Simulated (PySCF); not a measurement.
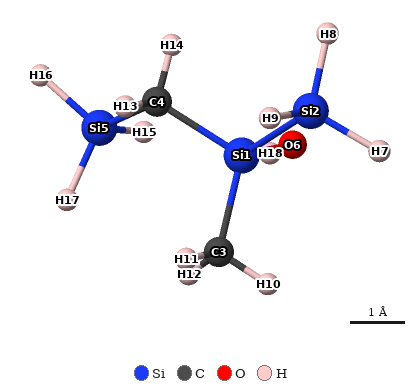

The structure (ball-and-stick view, seen at a tilt; atoms are numbered from 1 in the order of the input).

Core-level calculation, with input and output: C2H12OSi3

The run: core-level calculation of C2H12OSi3. Method and program: delta-SCF UKS SCAN, pcX-2 on the ionised atom, pcseg-1 elsewhere, spin-free X2C (PySCF 2.14.0).

Figures and captions count atoms from 1; the log counts them from 0 in places.

## Input file
```
{"job": {"kind": "xps", "holes": 5}, "charge": 0, "multiplicity": 1}
Si     0.562551    -0.223082    -0.158271
Si     2.451421     1.022129    -0.767458
C      0.673265    -0.780622     1.631261
C     -1.002340     0.802830    -0.407592
Si    -2.604345    -0.118322    -0.068696
O      0.556032    -1.532644    -1.206038
H      3.712663     0.230972    -0.616023
H      2.349601     1.494536    -2.183981
H      2.557188     2.230814     0.113845
H      1.588669    -1.369353     1.796910
H      0.693917     0.084503     2.313318
H     -0.188321    -1.408641     1.911589
H     -0.963629     1.695899     0.240523
H     -1.019257     1.161847    -1.451267
H     -2.601297    -1.434252    -0.789605
H     -3.804300     0.648683    -0.522663
H     -2.750543    -0.409430     1.390749
H     -0.232434    -2.084926    -1.196987
```

The first line tells a small driver script what to run in PySCF; the rest is the geometry in Å.

Launched with:
```bash
OMP_NUM_THREADS=1 python <driver script> task.json out
```

## What the program printed
```
ground state, core basis on atom 0 (Si), 198 functions
  cycle   1  E = -1028.74141165  |g| = 8.47e-01
  cycle   2  E = -1028.47116554  |g| = 1.41e+00
  cycle   3  E = -1028.88772920  |g| = 2.08e-01
  cycle   4  E = -1028.89701137  |g| = 5.61e-02
  cycle   5  E = -1028.89782485  |g| = 1.50e-02
  cycle   6  E = -1028.89789156  |g| = 6.08e-03
  cycle   7  E = -1028.89790243  |g| = 1.61e-03
  cycle   8  E = -1028.89790319  |g| = 5.58e-04
  cycle   9  E = -1028.89790279  |g| = 8.16e-05
  E(ground) = -1028.95895535 Eh
hole in Si 2p of atom 0
  cycle   1  E = -1024.62157371  |g| = 1.25e+00
[... 8 cycles left out ...]
  E(ion) = -1025.03143445 Eh   <S^2> = 0.7514   hole on atom = 1.003   binding energy = 106.873 eV
  2p3/2 = 106.632 eV   2p1/2 = 107.257 eV
ground state, core basis on atom 1 (Si), 198 functions
[... 6 cycles left out ...]
  E(ground) = -1028.94755499 Eh
hole in Si 2p of atom 1
[... 9 cycles left out ...]
  E(ion) = -1025.03789207 Eh   <S^2> = 0.7526   hole on atom = 1.002   binding energy = 106.387 eV
  2p3/2 = 106.191 eV   2p1/2 = 106.814 eV
ground state, core basis on atom 2 (C), 187 functions
[... 5 cycles left out ...]
  E(ground) = -1028.89775181 Eh
hole in C 1s of atom 2
[... 10 cycles left out ...]
  E(ion) = -1018.23731149 Eh   <S^2> = 0.7670   hole on atom = 1.000   binding energy = 290.085 eV
ground state, core basis on atom 3 (C), 187 functions
[... 5 cycles left out ...]
  E(ground) = -1028.89866230 Eh
hole in C 1s of atom 3
[... 10 cycles left out ...]
  E(ion) = -1018.24770561 Eh   <S^2> = 0.7685   hole on atom = 1.000   binding energy = 289.827 eV
ground state, core basis on atom 5 (O), 187 functions
[... 6 cycles left out ...]
  E(ground) = -1028.92708099 Eh
hole in O 1s of atom 5
  cycle   1  E = -1008.22820866  |g| = 2.22e+00
  cycle   2  E = -1007.25294409  |g| = 2.36e+00
  cycle   3  E = -1008.94468423  |g| = 4.65e-01
  cycle   4  E = -1009.02324085  |g| = 2.02e-01
  cycle   5  E = -1009.04816270  |g| = 7.35e-02
  cycle   6  E = -1009.05094496  |g| = 1.96e-02
  cycle   7  E = -1009.05115132  |g| = 6.83e-03
  cycle   8  E = -1009.05117576  |g| = 2.55e-03
  cycle   9  E = -1009.05118025  |g| = 9.54e-04
  cycle  10  E = -1009.05118076  |g| = 4.54e-04
  E(ion) = -1009.15182821 Eh   <S^2> = 0.7619   hole on atom = 1.000   binding energy = 538.112 eV
```

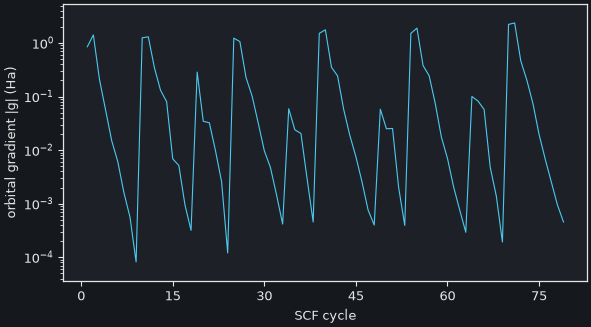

Convergence of the self-consistent field: orbital gradient |g| against the SCF cycle. All cycles printed in the log are drawn one after another.

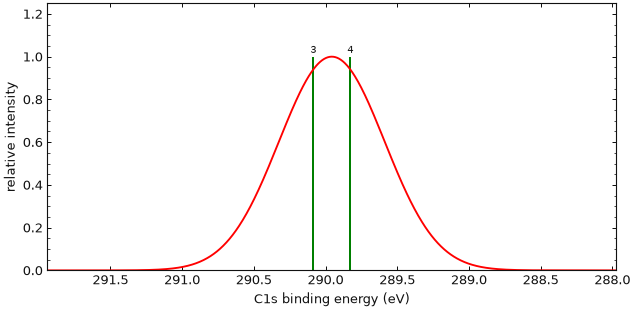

C1s binding energies by ΔSCF of the atoms computed, labelled by atom number, with a Gaussian envelope of 0.8 eV full width. They run from 289.83 eV (atom 4) to 290.09 eV (atom 3).

## Results in brief

| quantity | value |
| --- | --- |
| outcome | converged |
| hardware | 1 CPU thread, shared host |
| wall time | 69 s |
| peak memory | 0.72 GiB |

Hardware: one thread of Arm Neoverse V1. The machine was shared with other jobs.
